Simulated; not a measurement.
**CH$_{8}$AlN: molecular dynamics (part 1 of 3)**

CH$_{8}$AlN, computed with RKS PBE0/6-31G*.

It belongs to a series of runs on one base structure; here: dynamics from the highest image of the converged band. Figures and captions count atoms from 1; the log counts them from 0 in places.

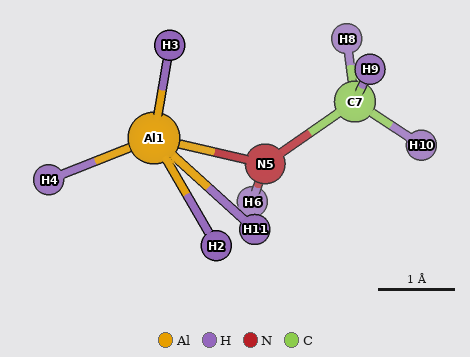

Fig. 1: The input geometry (ball-and-stick view, seen at a tilt; atoms are numbered from 1 in the order of the input). Sticks mark near contacts. Bond lengths as drawn: Al–H 1.59 to 1.84 Å, Al–N 1.91 Å, C–H 1.10 Å, C–N 1.45 Å and H–N 1.02 Å.

### Input file
```yaml
crystal:
  periodic: [false, false, false]
  atoms:
    - { symbol: Al, position_ang: [0.023989, -0.515341, -0.115253] }
    - { symbol: H, position_ang: [-0.557181, 0.373507, 1.390451] }
    - { symbol: H, position_ang: [1.492868, 0.028564, -0.396265] }
    - { symbol: H, position_ang: [-1.197826, -0.4739, -1.134899] }
    - { symbol: "N", position_ang: [-0.058857, -1.902731, 1.190084] }
    - { symbol: H, position_ang: [-0.855118, -2.5325, 1.171358] }
    - { symbol: C, position_ang: [1.104278, -2.501417, 1.824558] }
    - { symbol: H, position_ang: [1.519441, -3.336059, 1.242255] }
    - { symbol: H, position_ang: [1.893164, -1.747507, 1.919133] }
    - { symbol: H, position_ang: [0.875574, -2.870607, 2.832366] }
    - { symbol: H, position_ang: [-0.445432, -0.56411, 1.632211] }
basis:
  gaussian: { orbitals: "6-31G*" }
hamiltonian:
  xc: pbe0
md:
  timestep: 0.5
  n_steps: 200
  ensemble: nve
  temperature: 300.0
  initial_velocities: maxwell_boltzmann
  seed: 4218
```

Hardware: 1 thread of Intel Xeon (Granite Rapids), 32 GiB of memory available, shared host.

Launch command:
```bash
dft run input.yaml --threads 1 --pin off --max-ram 2048MiB --backend cpu --events-out ev --progress --plain --runs-dir out
```

### Log
```
Engine: dft, x86_64-unknown-linux-gnu
Functional definition: PBE0
  parameter a = 0.25
  parameter kappa = 0.804
  parameter beta = 0.06672455060314922
  exchange = (1 - a)*pbe_x(kappa = kappa, mu = beta*pi^2/3) + a*exact_x
  correlation = pbe_c(beta = beta)
771 factors; integrals over basis functions are off by at most 5.3e-4 eV
mean field evaluation 1: about -9241.1184 eV, gradient 4.8e1 eV
mean field evaluation 2: about -9233.7575 eV, gradient 7.3e1 eV
mean field evaluation 4: about -9246.0128 eV, gradient 2.9e0 eV
mean field evaluation 8: about -9246.0435 eV, gradient 4.0e-2 eV
mean field -9246.04351620 eV, -339.7858320271 hartree, gradient 3.1e-5 eV, S^2 0.000000; 0 other end points of the search recorded, 0 dependent functions left out
the calculation of the forces begins
reference -9246.04354757 eV, -339.7858331799 hartree; 17, 17 occupied and 48, 48 virtual orbitals, 771 factors
md step     0: t =     0.00 fs  T =   300.0 K  F+E_penalty+E_count = -9246.04351620 eV  E_kin = 0.349002 eV  conserved = -9245.69451421 eV  (23 SCF iters)
these checks for a lower state are left out or cut short: starts, cluster_reference, orbital_swaps, neighbouring_geometries, increment
771 factors; integrals over basis functions are off by at most 5.4e-4 eV
mean field evaluation 16: about -9246.0222 eV, gradient 2.3e-3 eV
mean field -9246.03535100 eV, -339.7855319616 hartree, gradient 7.0e-5 eV, S^2 0.000000; 0 other end points of the search recorded, 0 dependent functions left out
the calculation of the forces begins
reference -9246.03538233 eV, -339.7855331129 hartree; 17, 17 occupied and 48, 48 virtual orbitals, 771 factors
md step     1: t =     0.50 fs  T =   293.1 K  F+E_penalty+E_count = -9246.03535100 eV  E_kin = 0.340978 eV  conserved = -9245.69437345 eV  (24 SCF iters)
[... from here on the SCF iterations and repeated set-up lines of each step are left out, up to the last step ...]
md step     2: t =     1.00 fs  T =   274.1 K  F+E_penalty+E_count = -9246.01292103 eV  E_kin = 0.318886 eV  conserved = -9245.69403494 eV  (25 SCF iters)
md step     3: t =     1.50 fs  T =   247.5 K  F+E_penalty+E_count = -9245.98149393 eV  E_kin = 0.287890 eV  conserved = -9245.69360370 eV  (24 SCF iters)
md step     4: t =     2.00 fs  T =   218.9 K  F+E_penalty+E_count = -9245.94782971 eV  E_kin = 0.254637 eV  conserved = -9245.69319278 eV  (23 SCF iters)
md step     5: t =     2.50 fs  T =   193.8 K  F+E_penalty+E_count = -9245.91838239 eV  E_kin = 0.225485 eV  conserved = -9245.69289710 eV  (23 SCF iters)
md step     6: t =     3.00 fs  T =   176.2 K  F+E_penalty+E_count = -9245.89779245 eV  E_kin = 0.205019 eV  conserved = -9245.69277336 eV  (22 SCF iters)
md step     7: t =     3.50 fs  T =   167.8 K  F+E_penalty+E_count = -9245.88799616 eV  E_kin = 0.195168 eV  conserved = -9245.69282780 eV  (22 SCF iters)
md step     8: t =     4.00 fs  T =   167.7 K  F+E_penalty+E_count = -9245.88815106 eV  E_kin = 0.195139 eV  conserved = -9245.69301223 eV  (25 SCF iters)
md step     9: t =     4.50 fs  T =   173.8 K  F+E_penalty+E_count = -9245.89542128 eV  E_kin = 0.202187 eV  conserved = -9245.69323402 eV  (24 SCF iters)
md step    10: t =     5.00 fs  T =   183.2 K  F+E_penalty+E_count = -9245.90645022 eV  E_kin = 0.213069 eV  conserved = -9245.69338143 eV  (24 SCF iters)
md step    11: t =     5.50 fs  T =   194.0 K  F+E_penalty+E_count = -9245.91908764 eV  E_kin = 0.225720 eV  conserved = -9245.69336792 eV  (24 SCF iters)
md step    12: t =     6.00 fs  T =   206.7 K  F+E_penalty+E_count = -9245.93367793 eV  E_kin = 0.240496 eV  conserved = -9245.69318157 eV  (24 SCF iters)
md step    13: t =     6.50 fs  T =   223.7 K  F+E_penalty+E_count = -9245.95318704 eV  E_kin = 0.260283 eV  conserved = -9245.69290425 eV  (24 SCF iters)
md step    14: t =     7.00 fs  T =   248.6 K  F+E_penalty+E_count = -9245.98192881 eV  E_kin = 0.289260 eV  conserved = -9245.69266867 eV  (23 SCF iters)
md step    15: t =     7.50 fs  T =   284.5 K  F+E_penalty+E_count = -9246.02357006 eV  E_kin = 0.330999 eV  conserved = -9245.69257101 eV  (24 SCF iters)
md step    16: t =     8.00 fs  T =   332.7 K  F+E_penalty+E_count = -9246.07971077 eV  E_kin = 0.387096 eV  conserved = -9245.69261445 eV  (24 SCF iters)
md step    17: t =     8.50 fs  T =   392.9 K  F+E_penalty+E_count = -9246.14986224 eV  E_kin = 0.457117 eV  conserved = -9245.69274492 eV  (24 SCF iters)
md step    18: t =     9.00 fs  T =   463.6 K  F+E_penalty+E_count = -9246.23232446 eV  E_kin = 0.539371 eV  conserved = -9245.69295352 eV  (23 SCF iters)
md step    19: t =     9.50 fs  T =   542.5 K  F+E_penalty+E_count = -9246.32449847 eV  E_kin = 0.631134 eV  conserved = -9245.69336400 eV  (25 SCF iters)
md step    20: t =    10.00 fs  T =   625.0 K  F+E_penalty+E_count = -9246.42137393 eV  E_kin = 0.727140 eV  conserved = -9245.69423443 eV  (23 SCF iters)
md step    21: t =    10.50 fs  T =   701.8 K  F+E_penalty+E_count = -9246.51224032 eV  E_kin = 0.816440 eV  conserved = -9245.69580024 eV  (23 SCF iters)
md step    22: t =    11.00 fs  T =   756.7 K  F+E_penalty+E_count = -9246.57812287 eV  E_kin = 0.880280 eV  conserved = -9245.69784269 eV  (23 SCF iters)
md step    23: t =    11.50 fs  T =   771.2 K  F+E_penalty+E_count = -9246.59620512 eV  E_kin = 0.897119 eV  conserved = -9245.69908609 eV  (23 SCF iters)
md step    24: t =    12.00 fs  T =   740.5 K  F+E_penalty+E_count = -9246.55884156 eV  E_kin = 0.861457 eV  conserved = -9245.69738455 eV  (23 SCF iters)
md step    25: t =    12.50 fs  T =   695.4 K  F+E_penalty+E_count = -9246.50142697 eV  E_kin = 0.809021 eV  conserved = -9245.69240570 eV  (22 SCF iters)
md step    26: t =    13.00 fs  T =   697.9 K  F+E_penalty+E_count = -9246.50057815 eV  E_kin = 0.811845 eV  conserved = -9245.68873292 eV  (24 SCF iters)
md step    27: t =    13.50 fs  T =   788.0 K  F+E_penalty+E_count = -9246.60804535 eV  E_kin = 0.916662 eV  conserved = -9245.69138290 eV  (23 SCF iters)
md step    28: t =    14.00 fs  T =   934.8 K  F+E_penalty+E_count = -9246.78528998 eV  E_kin = 1.087501 eV  conserved = -9245.69778887 eV  (23 SCF iters)
md step    29: t =    14.50 fs  T =  1062.7 K  F+E_penalty+E_count = -9246.93802280 eV  E_kin = 1.236271 eV  conserved = -9245.70175182 eV  (23 SCF iters)
md step    30: t =    15.00 fs  T =  1117.7 K  F+E_penalty+E_count = -9247.00173632 eV  E_kin = 1.300274 eV  conserved = -9245.70146234 eV  (22 SCF iters)
md step    31: t =    15.50 fs  T =  1095.1 K  F+E_penalty+E_count = -9246.97281775 eV  E_kin = 1.273940 eV  conserved = -9245.69887788 eV  (23 SCF iters)
md step    32: t =    16.00 fs  T =  1021.7 K  F+E_penalty+E_count = -9246.88470521 eV  E_kin = 1.188628 eV  conserved = -9245.69607702 eV  (23 SCF iters)
md step    33: t =    16.50 fs  T =   931.4 K  F+E_penalty+E_count = -9246.77750341 eV  E_kin = 1.083498 eV  conserved = -9245.69400515 eV  (23 SCF iters)
md step    34: t =    17.00 fs  T =   850.7 K  F+E_penalty+E_count = -9246.68238434 eV  E_kin = 0.989611 eV  conserved = -9245.69277315 eV  (24 SCF iters)
md step    35: t =    17.50 fs  T =   796.3 K  F+E_penalty+E_count = -9246.61856711 eV  E_kin = 0.926409 eV  conserved = -9245.69215804 eV  (24 SCF iters)
md step    36: t =    18.00 fs  T =   777.1 K  F+E_penalty+E_count = -9246.59590411 eV  E_kin = 0.903979 eV  conserved = -9245.69192550 eV  (24 SCF iters)
md step    37: t =    18.50 fs  T =   796.1 K  F+E_penalty+E_count = -9246.61810005 eV  E_kin = 0.926126 eV  conserved = -9245.69197367 eV  (24 SCF iters)
md step    38: t =    19.00 fs  T =   852.6 K  F+E_penalty+E_count = -9246.68419851 eV  E_kin = 0.991843 eV  conserved = -9245.69235585 eV  (24 SCF iters)
md step    39: t =    19.50 fs  T =   940.9 K  F+E_penalty+E_count = -9246.78786796 eV  E_kin = 1.094623 eV  conserved = -9245.69324452 eV  (24 SCF iters)
md step    40: t =    20.00 fs  T =  1048.8 K  F+E_penalty+E_count = -9246.91502573 eV  E_kin = 1.220156 eV  conserved = -9245.69486945 eV  (24 SCF iters)
md step    41: t =    20.50 fs  T =  1154.9 K  F+E_penalty+E_count = -9247.04093707 eV  E_kin = 1.343571 eV  conserved = -9245.69736576 eV  (23 SCF iters)
md step    42: t =    21.00 fs  T =  1228.4 K  F+E_penalty+E_count = -9247.12944419 eV  E_kin = 1.429073 eV  conserved = -9245.70037144 eV  (24 SCF iters)
md step    43: t =    21.50 fs  T =  1236.3 K  F+E_penalty+E_count = -9247.14054376 eV  E_kin = 1.438206 eV  conserved = -9245.70233766 eV  (22 SCF iters)
md step    44: t =    22.00 fs  T =  1164.7 K  F+E_penalty+E_count = -9247.05534836 eV  E_kin = 1.354900 eV  conserved = -9245.70044881 eV  (22 SCF iters)
md step    45: t =    22.50 fs  T =  1049.9 K  F+E_penalty+E_count = -9246.91500283 eV  E_kin = 1.221358 eV  conserved = -9245.69364528 eV  (22 SCF iters)
md step    46: t =    23.00 fs  T =   979.4 K  F+E_penalty+E_count = -9246.82691962 eV  E_kin = 1.139403 eV  conserved = -9245.68751680 eV  (24 SCF iters)
md step    47: t =    23.50 fs  T =  1023.3 K  F+E_penalty+E_count = -9246.88013198 eV  E_kin = 1.190442 eV  conserved = -9245.68969010 eV  (23 SCF iters)
md step    48: t =    24.00 fs  T =  1156.4 K  F+E_penalty+E_count = -9247.04288375 eV  E_kin = 1.345229 eV  conserved = -9245.69765433 eV  (24 SCF iters)
md step    49: t =    24.50 fs  T =  1283.4 K  F+E_penalty+E_count = -9247.19601759 eV  E_kin = 1.493087 eV  conserved = -9245.70293054 eV  (24 SCF iters)
md step    50: t =    25.00 fs  T =  1330.6 K  F+E_penalty+E_count = -9247.25077012 eV  E_kin = 1.547925 eV  conserved = -9245.70284469 eV  (24 SCF iters)
md step    51: t =    25.50 fs  T =  1285.7 K  F+E_penalty+E_count = -9247.19566312 eV  E_kin = 1.495754 eV  conserved = -9245.69990894 eV  (24 SCF iters)
md step    52: t =    26.00 fs  T =  1177.6 K  F+E_penalty+E_count = -9247.06668354 eV  E_kin = 1.369956 eV  conserved = -9245.69672758 eV  (24 SCF iters)
md step    53: t =    26.50 fs  T =  1043.9 K  F+E_penalty+E_count = -9246.90879311 eV  E_kin = 1.214406 eV  conserved = -9245.69438669 eV  (24 SCF iters)
md step    54: t =    27.00 fs  T =   914.9 K  F+E_penalty+E_count = -9246.75734142 eV  E_kin = 1.064396 eV  conserved = -9245.69294541 eV  (24 SCF iters)
md step    55: t =    27.50 fs  T =   810.7 K  F+E_penalty+E_count = -9246.63519837 eV  E_kin = 0.943077 eV  conserved = -9245.69212158 eV  (24 SCF iters)
md step    56: t =    28.00 fs  T =   742.9 K  F+E_penalty+E_count = -9246.55590708 eV  E_kin = 0.864223 eV  conserved = -9245.69168369 eV  (24 SCF iters)
md step    57: t =    28.50 fs  T =   717.9 K  F+E_penalty+E_count = -9246.52671716 eV  E_kin = 0.835132 eV  conserved = -9245.69158486 eV  (24 SCF iters)
md step    58: t =    29.00 fs  T =   736.9 K  F+E_penalty+E_count = -9246.54918550 eV  E_kin = 0.857232 eV  conserved = -9245.69195320 eV  (23 SCF iters)
md step    59: t =    29.50 fs  T =   794.5 K  F+E_penalty+E_count = -9246.61733038 eV  E_kin = 0.924303 eV  conserved = -9245.69302756 eV  (23 SCF iters)
md step    60: t =    30.00 fs  T =   876.2 K  F+E_penalty+E_count = -9246.71434964 eV  E_kin = 1.019304 eV  conserved = -9245.69504570 eV  (23 SCF iters)
md step    61: t =    30.50 fs  T =   955.7 K  F+E_penalty+E_count = -9246.80983826 eV  E_kin = 1.111858 eV  conserved = -9245.69798040 eV  (24 SCF iters)
md step    62: t =    31.00 fs  T =   997.8 K  F+E_penalty+E_count = -9246.86179229 eV  E_kin = 1.160807 eV  conserved = -9245.70098544 eV  (23 SCF iters)
md step    63: t =    31.50 fs  T =   970.9 K  F+E_penalty+E_count = -9246.83135295 eV  E_kin = 1.129505 eV  conserved = -9245.70184760 eV  (23 SCF iters)
md step    64: t =    32.00 fs  T =   874.9 K  F+E_penalty+E_count = -9246.71592570 eV  E_kin = 1.017860 eV  conserved = -9245.69806575 eV  (23 SCF iters)
md step    65: t =    32.50 fs  T =   764.4 K  F+E_penalty+E_count = -9246.58041474 eV  E_kin = 0.889226 eV  conserved = -9245.69118850 eV  (22 SCF iters)
md step    66: t =    33.00 fs  T =   721.2 K  F+E_penalty+E_count = -9246.52742251 eV  E_kin = 0.838959 eV  conserved = -9245.68846345 eV  (24 SCF iters)
md step    67: t =    33.50 fs  T =   776.0 K  F+E_penalty+E_count = -9246.59609461 eV  E_kin = 0.902791 eV  conserved = -9245.69330345 eV  (24 SCF iters)
md step    68: t =    34.00 fs  T =   874.7 K  F+E_penalty+E_count = -9246.71710450 eV  E_kin = 1.017556 eV  conserved = -9245.69954839 eV  (24 SCF iters)
md step    69: t =    34.50 fs  T =   939.5 K  F+E_penalty+E_count = -9246.79440635 eV  E_kin = 1.092909 eV  conserved = -9245.70149763 eV  (24 SCF iters)
md step    70: t =    35.00 fs  T =   935.9 K  F+E_penalty+E_count = -9246.78851275 eV  E_kin = 1.088747 eV  conserved = -9245.69976561 eV  (24 SCF iters)
md step    71: t =    35.50 fs  T =   875.7 K  F+E_penalty+E_count = -9246.71584107 eV  E_kin = 1.018689 eV  conserved = -9245.69715193 eV  (24 SCF iters)
md step    72: t =    36.00 fs  T =   787.2 K  F+E_penalty+E_count = -9246.61089995 eV  E_kin = 0.915733 eV  conserved = -9245.69516685 eV  (24 SCF iters)
md step    73: t =    36.50 fs  T =   695.0 K  F+E_penalty+E_count = -9246.50243397 eV  E_kin = 0.808504 eV  conserved = -9245.69392973 eV  (24 SCF iters)
md step    74: t =    37.00 fs  T =   615.8 K  F+E_penalty+E_count = -9246.40944062 eV  E_kin = 0.716335 eV  conserved = -9245.69310589 eV  (24 SCF iters)
md step    75: t =    37.50 fs  T =   560.8 K  F+E_penalty+E_count = -9246.34491925 eV  E_kin = 0.652435 eV  conserved = -9245.69248414 eV  (24 SCF iters)
md step    76: t =    38.00 fs  T =   538.6 K  F+E_penalty+E_count = -9246.31860773 eV  E_kin = 0.626528 eV  conserved = -9245.69208019 eV  (24 SCF iters)
md step    77: t =    38.50 fs  T =   554.1 K  F+E_penalty+E_count = -9246.33662560 eV  E_kin = 0.644569 eV  conserved = -9245.69205613 eV  (24 SCF iters)
md step    78: t =    39.00 fs  T =   607.2 K  F+E_penalty+E_count = -9246.39897889 eV  E_kin = 0.706335 eV  conserved = -9245.69264387 eV  (24 SCF iters)
md step    79: t =    39.50 fs  T =   689.4 K  F+E_penalty+E_count = -9246.49612253 eV  E_kin = 0.802035 eV  conserved = -9245.69408771 eV  (24 SCF iters)
md step    80: t =    40.00 fs  T =   781.5 K  F+E_penalty+E_count = -9246.60567745 eV  E_kin = 0.909168 eV  conserved = -9245.69650957 eV  (24 SCF iters)
md step    81: t =    40.50 fs  T =   852.8 K  F+E_penalty+E_count = -9246.69163336 eV  E_kin = 0.992078 eV  conserved = -9245.69955562 eV  (24 SCF iters)
md step    82: t =    41.00 fs  T =   867.9 K  F+E_penalty+E_count = -9246.71143641 eV  E_kin = 1.009614 eV  conserved = -9245.70182200 eV  (24 SCF iters)
md step    83: t =    41.50 fs  T =   805.9 K  F+E_penalty+E_count = -9246.63840521 eV  E_kin = 0.937562 eV  conserved = -9245.70084338 eV  (24 SCF iters)
md step    84: t =    42.00 fs  T =   688.3 K  F+E_penalty+E_count = -9246.49623167 eV  E_kin = 0.800706 eV  conserved = -9245.69552599 eV  (24 SCF iters)
md step    85: t =    42.50 fs  T =   583.0 K  F+E_penalty+E_count = -9246.36824714 eV  E_kin = 0.678192 eV  conserved = -9245.69005551 eV  (24 SCF iters)
md step    86: t =    43.00 fs  T =   553.3 K  F+E_penalty+E_count = -9246.33433046 eV  E_kin = 0.643673 eV  conserved = -9245.69065699 eV  (24 SCF iters)
md step    87: t =    43.50 fs  T =   594.1 K  F+E_penalty+E_count = -9246.38713871 eV  E_kin = 0.691096 eV  conserved = -9245.69604275 eV  (24 SCF iters)
md step    88: t =    44.00 fs  T =   643.7 K  F+E_penalty+E_count = -9246.44859493 eV  E_kin = 0.748883 eV  conserved = -9245.69971162 eV  (24 SCF iters)
md step    89: t =    44.50 fs  T =   652.4 K  F+E_penalty+E_count = -9246.45837745 eV  E_kin = 0.758926 eV  conserved = -9245.69945139 eV  (24 SCF iters)
md step    90: t =    45.00 fs  T =   613.5 K  F+E_penalty+E_count = -9246.41107044 eV  E_kin = 0.713664 eV  conserved = -9245.69740690 eV  (24 SCF iters)
md step    91: t =    45.50 fs  T =   546.1 K  F+E_penalty+E_count = -9246.33088685 eV  E_kin = 0.635297 eV  conserved = -9245.69558952 eV  (24 SCF iters)
md step    92: t =    46.00 fs  T =   471.2 K  F+E_penalty+E_count = -9246.24253039 eV  E_kin = 0.548110 eV  conserved = -9245.69442075 eV  (24 SCF iters)
md step    93: t =    46.50 fs  T =   403.4 K  F+E_penalty+E_count = -9246.16291726 eV  E_kin = 0.469329 eV  conserved = -9245.69358847 eV  (24 SCF iters)
md step    94: t =    47.00 fs  T =   353.7 K  F+E_penalty+E_count = -9246.10438815 eV  E_kin = 0.411515 eV  conserved = -9245.69287287 eV  (24 SCF iters)
md step    95: t =    47.50 fs  T =   331.1 K  F+E_penalty+E_count = -9246.07754994 eV  E_kin = 0.385225 eV  conserved = -9245.69232523 eV  (24 SCF iters)
md step    96: t =    48.00 fs  T =   342.4 K  F+E_penalty+E_count = -9246.09042597 eV  E_kin = 0.398280 eV  conserved = -9245.69214597 eV  (24 SCF iters)
md step    97: t =    48.50 fs  T =   389.2 K  F+E_penalty+E_count = -9246.14536270 eV  E_kin = 0.452790 eV  conserved = -9245.69257240 eV  (24 SCF iters)
md step    98: t =    49.00 fs  T =   465.6 K  F+E_penalty+E_count = -9246.23543360 eV  E_kin = 0.541616 eV  conserved = -9245.69381754 eV  (25 SCF iters)
md step    99: t =    49.50 fs  T =   554.9 K  F+E_penalty+E_count = -9246.34152859 eV  E_kin = 0.645575 eV  conserved = -9245.69595409 eV  (24 SCF iters)
md step   100: t =    50.00 fs  T =   630.5 K  F+E_penalty+E_count = -9246.43214580 eV  E_kin = 0.733526 eV  conserved = -9245.69861988 eV  (24 SCF iters)
md step   101: t =    50.50 fs  T =   661.6 K  F+E_penalty+E_count = -9246.47030752 eV  E_kin = 0.769717 eV  conserved = -9245.70059011 eV  (23 SCF iters)
md step   102: t =    51.00 fs  T =   630.1 K  F+E_penalty+E_count = -9246.43296612 eV  E_kin = 0.733078 eV  conserved = -9245.69988841 eV  (23 SCF iters)
md step   103: t =    51.50 fs  T =   552.5 K  F+E_penalty+E_count = -9246.33854119 eV  E_kin = 0.642751 eV  conserved = -9245.69579005 eV  (24 SCF iters)
md step   104: t =    52.00 fs  T =   482.1 K  F+E_penalty+E_count = -9246.25238043 eV  E_kin = 0.560789 eV  conserved = -9245.69159111 eV  (24 SCF iters)
md step   105: t =    52.50 fs  T =   468.5 K  F+E_penalty+E_count = -9246.23697797 eV  E_kin = 0.545036 eV  conserved = -9245.69194193 eV  (24 SCF iters)
md step   106: t =    53.00 fs  T =   509.6 K  F+E_penalty+E_count = -9246.28877648 eV  E_kin = 0.592874 eV  conserved = -9245.69590266 eV  (24 SCF iters)
```

Time and hardware: the PBE0/6-31G* dynamics run behind this (11 atoms in its input) took 5.1 min of wall time on one thread of Intel Xeon 6975P-C (Granite Rapids). The machine was shared, so the time is rough. The program was a development build.
